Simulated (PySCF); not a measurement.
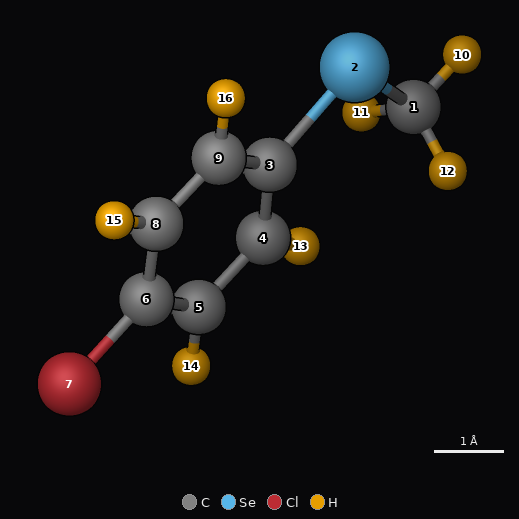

Fig. 1: The structure as given in the input (ball-and-stick view, seen at a tilt; atoms are numbered from 1 in the order of the input). Bond lengths as drawn: C–C 1.36 to 1.42 Å, C–Cl 1.72 Å, C–H 1.03 to 1.09 Å and C–Se 1.93 to 1.98 Å.

# C7H7ClSe: geometry relaxation

C7H7ClSe, computed with PBE0-D3(BJ)/def2-SVP geometry optimisation, gas phase (PySCF 2.14.0).

## The program's output
```
step   0  E = -3131.32853402  max force = 0.072252
step   1  E = -3131.33665373  max force = 0.014314
step   2  E = -3131.33719777  max force = 0.002422
step   3  E = -3131.33724254  max force = 0.002255
step   4  E = -3131.33733491  max force = 0.000569
step   5  E = -3131.33732463  max force = 0.001076
step   6  E = -3131.33734074  max force = 0.000288
optimisation converged
```

## Trajectory as extended XYZ (Å, eV, eV/Å), 7 frames, from step=0 to step=6
```
16
Properties=species:S:1:pos:R:3:forces:R:3 step=0 energy=-85207.78950
C     3.1038   -0.2989    0.3431   -1.4132   1.0987   0.0867
Se    1.9796    1.3306    0.2108    0.2045  -0.2209   0.0174
C     0.1985    0.5989    0.1721    2.1117   0.3046   0.2579
C    -0.0125   -0.7574    0.2339   -3.7154   0.6255  -0.2822
C    -1.3551   -1.2200    0.1973    0.8700   1.0032   0.1326
C    -2.3978   -0.2997    0.1232    0.5067  -0.5120  -0.0602
Cl   -4.0164   -0.8775    0.0899   -0.3712  -0.0060  -0.0119
C    -2.1259    1.0643    0.0658   -1.1529  -0.1923   0.1281
C    -0.8385    1.5117    0.1157    0.3340   0.5956  -0.2932
H     4.1132    0.0632    0.3754    0.8442   0.2459  -0.0487
H     2.9146   -0.9004   -0.5279    0.0540  -0.5600  -0.5787
H     2.8550   -0.8087    1.2621   -0.0556  -0.4162   0.4798
H     0.7279   -1.4680    0.2948    2.0893  -1.6493   0.1530
H    -1.5771   -2.2685    0.2545   -0.1024  -0.6799  -0.0038
H    -2.9642    1.7482    0.0085   -0.1822   0.2848  -0.0353
H    -0.6240    2.5797    0.0590   -0.0215   0.0782   0.0587
16
Properties=species:S:1:pos:R:3:forces:R:3 step=1 energy=-85208.01044
C     3.0070   -0.3372    0.0336    0.2489  -0.0227   0.0166
Se    1.9985    1.2987    0.1834    0.0122   0.0209  -0.0347
C     0.2491    0.5780    0.2416   -0.4300   0.0641  -0.1156
C    -0.0543   -0.7858    0.2951    0.7360  -0.5468   0.1527
C    -1.3711   -1.2324    0.3172   -0.1946  -0.1370  -0.0657
C    -2.4142   -0.3133    0.2563   -0.0817  -0.0141   0.0388
Cl   -4.0621   -0.8587    0.2563    0.0998  -0.0007   0.0043
C    -2.1399    1.0519    0.1998    0.1059   0.0582   0.0124
C    -0.8197    1.4883    0.1988    0.0197   0.0066   0.0079
H     4.0627   -0.0211   -0.0012   -0.1122  -0.1085  -0.0212
H     2.7613   -0.9006   -0.8823   -0.0056   0.1244   0.1250
H     2.8530   -0.9558    0.9281    0.0517  -0.0617  -0.0386
H     0.7537   -1.5466    0.3440   -0.4718   0.4651  -0.0576
H    -1.5973   -2.3019    0.3718    0.0526   0.1061  -0.0141
H    -2.9593    1.7694    0.1510   -0.0299   0.0215   0.0144
H    -0.6187    2.5618    0.1568   -0.0011   0.0245  -0.0246
16
Properties=species:S:1:pos:R:3:forces:R:3 step=2 energy=-85208.02525
C     3.0238   -0.3514    0.0611   -0.0315   0.0225   0.0449
Se    1.9942    1.2868    0.1572    0.0428   0.0690  -0.0135
C     0.2254    0.5893    0.2052    0.1246  -0.0490  -0.0239
C    -0.0489   -0.7811    0.2647   -0.0479  -0.0170   0.0133
C    -1.3684   -1.2271    0.2949    0.0300  -0.0312   0.0063
C    -2.4139   -0.3084    0.2702   -0.0417  -0.0656   0.0058
Cl   -4.0484   -0.8828    0.3059   -0.0216   0.0432   0.0002
C    -2.1543    1.0612    0.2157    0.0027  -0.0269  -0.0184
C    -0.8384    1.5047    0.1796    0.1011  -0.0574   0.0263
H     4.0774   -0.0431    0.0155   -0.0233   0.0246  -0.0184
H     2.7763   -0.9255   -0.8421   -0.0093   0.0092  -0.0028
H     2.8766   -0.9628    0.9615   -0.0052  -0.0135   0.0008
H     0.7568   -1.5221    0.2937   -0.1159   0.1236  -0.0178
H    -1.5893   -2.2948    0.3404   -0.0095  -0.0010  -0.0012
H    -2.9813    1.7729    0.1946   -0.0072  -0.0112   0.0053
H    -0.6392    2.5790    0.1322    0.0119  -0.0194  -0.0067
16
Properties=species:S:1:pos:R:3:forces:R:3 step=3 energy=-85208.02647
C     3.0458   -0.3318    0.0740   -0.0638  -0.0008   0.0357
Se    1.9924    1.2909    0.1430   -0.0431  -0.0692   0.0067
C     0.2303    0.5681    0.1897   -0.0134  -0.0172   0.0178
C    -0.0710   -0.7967    0.2495    0.0157   0.0207  -0.0269
C    -1.3925   -1.2410    0.2867    0.0168   0.1160   0.0177
C    -2.4295   -0.3124    0.2765    0.0331   0.0224  -0.0112
Cl   -4.0771   -0.8448    0.3272    0.0163  -0.0194   0.0010
C    -2.1463    1.0527    0.2217   -0.0501   0.0660  -0.0171
C    -0.8275    1.4870    0.1738   -0.0193   0.0039   0.0155
H     4.0929   -0.0084    0.0169    0.0263   0.0259  -0.0139
H     2.8016   -0.9177   -0.8209   -0.0047  -0.0311  -0.0342
H     2.9124   -0.9372    0.9808   -0.0239   0.0090   0.0055
H     0.7225   -1.5399    0.2662    0.1160  -0.0946  -0.0003
H    -1.6187   -2.3070    0.3286    0.0071  -0.0280   0.0025
H    -2.9658    1.7735    0.2122    0.0004  -0.0041  -0.0015
H    -0.6210    2.5596    0.1244   -0.0136   0.0005   0.0026
16
Properties=species:S:1:pos:R:3:forces:R:3 step=4 energy=-85208.02898
C     3.0275   -0.3395    0.0743    0.0002   0.0006   0.0146
Se    1.9930    1.2930    0.1431   -0.0109  -0.0122  -0.0027
C     0.2324    0.5757    0.1903    0.0068   0.0074   0.0150
C    -0.0564   -0.7911    0.2491   -0.0293   0.0231  -0.0207
C    -1.3775   -1.2339    0.2865   -0.0127  -0.0058   0.0172
C    -2.4198   -0.3112    0.2757    0.0141   0.0100  -0.0078
Cl   -4.0626   -0.8586    0.3259    0.0072  -0.0121   0.0006
C    -2.1475    1.0561    0.2211    0.0103   0.0018  -0.0127
C    -0.8288    1.4913    0.1748   -0.0124   0.0260   0.0115
H     4.0780   -0.0250    0.0166    0.0094   0.0004  -0.0088
H     2.7776   -0.9249   -0.8205    0.0029  -0.0095  -0.0091
H     2.8864   -0.9411    0.9825   -0.0085   0.0056   0.0007
H     0.7424   -1.5324    0.2653    0.0230  -0.0256  -0.0007
H    -1.6008   -2.3011    0.3285   -0.0020  -0.0107   0.0020
H    -2.9703    1.7731    0.2112    0.0035  -0.0032  -0.0013
H    -0.6250    2.5643    0.1259   -0.0014   0.0043   0.0022
16
Properties=species:S:1:pos:R:3:forces:R:3 step=5 energy=-85208.02870
C     3.0215   -0.3445    0.0743    0.0121   0.0022   0.0052
Se    1.9942    1.2927    0.1404    0.0082   0.0074  -0.0071
C     0.2318    0.5825    0.1923    0.0089   0.0026   0.0009
C    -0.0552   -0.7850    0.2481    0.0374  -0.0460   0.0013
C    -1.3735   -1.2346    0.2880    0.0201   0.0553  -0.0053
C    -2.4147   -0.3112    0.2740   -0.0194  -0.0250   0.0018
Cl   -4.0543   -0.8683    0.3220   -0.0177   0.0192  -0.0005
C    -2.1454    1.0570    0.2195   -0.0261   0.0174   0.0003
C    -0.8290    1.4993    0.1781   -0.0016  -0.0551   0.0020
H     4.0737   -0.0350    0.0130   -0.0050  -0.0025  -0.0029
H     2.7679   -0.9335   -0.8177    0.0021   0.0040   0.0040
H     2.8781   -0.9407    0.9857    0.0001  -0.0006  -0.0012
H     0.7468   -1.5251    0.2625   -0.0128   0.0163  -0.0002
H    -1.5947   -2.3026    0.3308    0.0026   0.0114  -0.0002
H    -2.9708    1.7706    0.2077   -0.0074  -0.0006   0.0001
H    -0.6278    2.5730    0.1315   -0.0016  -0.0060   0.0017
16
Properties=species:S:1:pos:R:3:forces:R:3 step=6 energy=-85208.02914
C     3.0254   -0.3424    0.0743    0.0033  -0.0004   0.0063
Se    1.9937    1.2922    0.1401    0.0022   0.0033  -0.0063
C     0.2321    0.5791    0.1922   -0.0006   0.0017   0.0009
C    -0.0560   -0.7881    0.2480    0.0119  -0.0148   0.0006
C    -1.3759   -1.2335    0.2879    0.0035   0.0109  -0.0034
C    -2.4177   -0.3106    0.2740   -0.0052  -0.0103   0.0010
Cl   -4.0588   -0.8634    0.3221   -0.0034   0.0053  -0.0002
C    -2.1470    1.0570    0.2196   -0.0024   0.0060   0.0004
C    -0.8292    1.4954    0.1782    0.0019  -0.0138   0.0002
H     4.0767   -0.0303    0.0127   -0.0036  -0.0007  -0.0024
H     2.7733   -0.9322   -0.8175    0.0009   0.0021   0.0022
H     2.8837   -0.9387    0.9859   -0.0004  -0.0010  -0.0008
H     0.7443   -1.5296    0.2624   -0.0075   0.0085  -0.0001
H    -1.5985   -2.3011    0.3307    0.0009   0.0037   0.0001
H    -2.9710    1.7723    0.2078   -0.0019   0.0003   0.0000
H    -0.6267    2.5688    0.1318    0.0002  -0.0006   0.0014
```

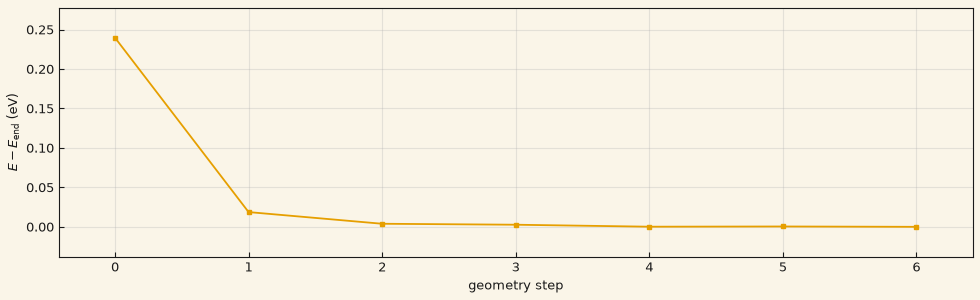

Fig. 2: Progress of the relaxation, step by step (steps are counted from 0).

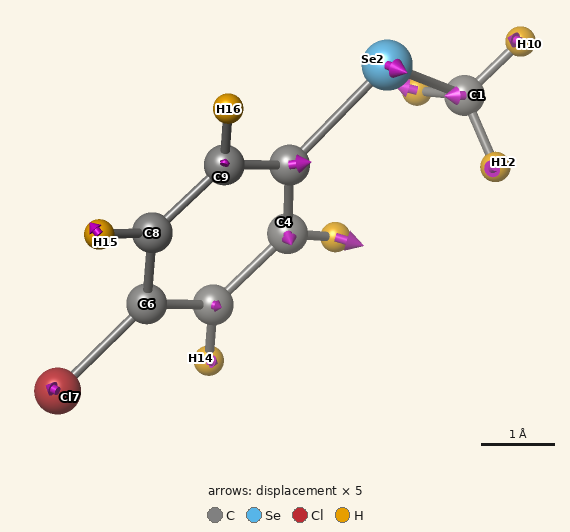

Fig. 3: The starting structure with the displacements as pink arrows, magnified 5 times (ball-and-stick view, seen at a tilt). The two geometries are laid on each other by the best rigid fit. The largest move after the best rigid fit is that of H13, 0.083 Å. Largest moves by element: H 0.083 Å, Se 0.075 Å, C 0.064 Å, Cl 0.042 Å. Among the contacts that change: C4–H13 1.028 → 1.091 Å, C1–Se2 1.984 → 1.934 Å, C4–C5 1.421 → 1.394 Å, C1–H10 1.073 → 1.098 Å. Among the angles that change: C3–C4–H13 125.1° → 120.9°, C4–C3–C9 122.6° → 118.9°, Se2–C1–H11 107.8° → 111.0°. After 6 geometry steps the energy has fallen by 0.240 eV. Largest force component: 3.7 eV/Å at the start, 0.015 eV/Å at the end. (Atoms are counted from 1 in the order of the input.)

This output came from the following input.

## The input
```
{"job": {"xc": "PBE0", "basis": "def2-SVP", "d3": "d3bj", "grid": 1, "maxiter": 30, "shake": 0.01, "kind": "geom"}, "charge": 0, "multiplicity": 1}
C      3.103820    -0.298870     0.343090
Se     1.979620     1.330630     0.210800
C      0.198490     0.598860     0.172110
C     -0.012500    -0.757370     0.233870
C     -1.355100    -1.219970     0.197280
C     -2.397840    -0.299650     0.123160
Cl    -4.016380    -0.877490     0.089940
C     -2.125930     1.064300     0.065820
C     -0.838520     1.511690     0.115730
H      4.113160     0.063210     0.375390
H      2.914560    -0.900450    -0.527940
H      2.855010    -0.808710     1.262090
H      0.727880    -1.467970     0.294810
H     -1.577110    -2.268450     0.254470
H     -2.964210     1.748150     0.008530
H     -0.624000     2.579730     0.059040
```

The first line tells a small driver script what to run in PySCF; the rest is the geometry in Å.

Launch command:
```bash
OMP_NUM_THREADS=1 python <driver script> task.json out
```

## Summary

```tsv
quantity	value
outcome	converged
total energy	−3131.337341 hartree
dipole moment	2.05 D
point group	C1
hardware	1 CPU thread, shared host
wall time	2 min
peak memory	0.84 GiB
```

Hardware used: one thread of Arm Neoverse V2. The machine was shared with other jobs.
